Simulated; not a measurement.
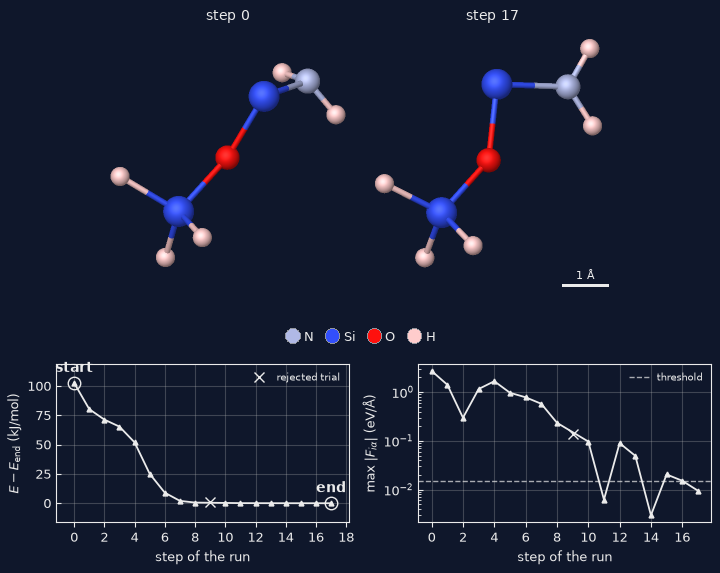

First and last geometry of a relaxation of Si2NH5O, with the history of the run. A ball-and-stick model, seen from a free direction.

The run was meant to prepare an end point of a later path (inversion) calculation, from a guessed geometry; whether the relaxed structure still is that end point isn't judged here.

Computed with RKS B3LYP-D4/def2-SVP. Settings: no spin polarisation; force threshold 0.015 eV/Å; at most 40 steps.

**What do the curves and the structures tell?**

It converged. The atom that moves furthest after the best rigid fit is an H atom (1.15 Å). Largest moves by element: H 1.15 Å, Si 1.02 Å, N 0.20 Å, O 0.11 Å. Near-neighbour distances that change, for instance: N–Si 1.664 → 1.721 Å, O–Si 1.635 → 1.689 Å, H–Si 1.527 → 1.494 Å, O–Si 1.693 → 1.662 Å. Bond angles that change, for instance: Si–N–H 112.1° → 122.6°, Si–N–H 114.2° → 124.6°, H–N–H 105.3° → 112.8°. Among other motions, groups turn about O–Si by about 65°. Over 16 accepted moves (17 points after the start) the energy falls by 102.6 kJ/mol. The largest force component goes from 2.7 to 0.0095 eV/Å. The line search rejected the trial step at point 9 of the run, counted from 0. The forces were under the threshold at step 11 (counted from 0), but the run went on from there. The run took 60 s on 1 thread of Arm Neoverse V1, on a shared host, peak memory 0.17 GiB.
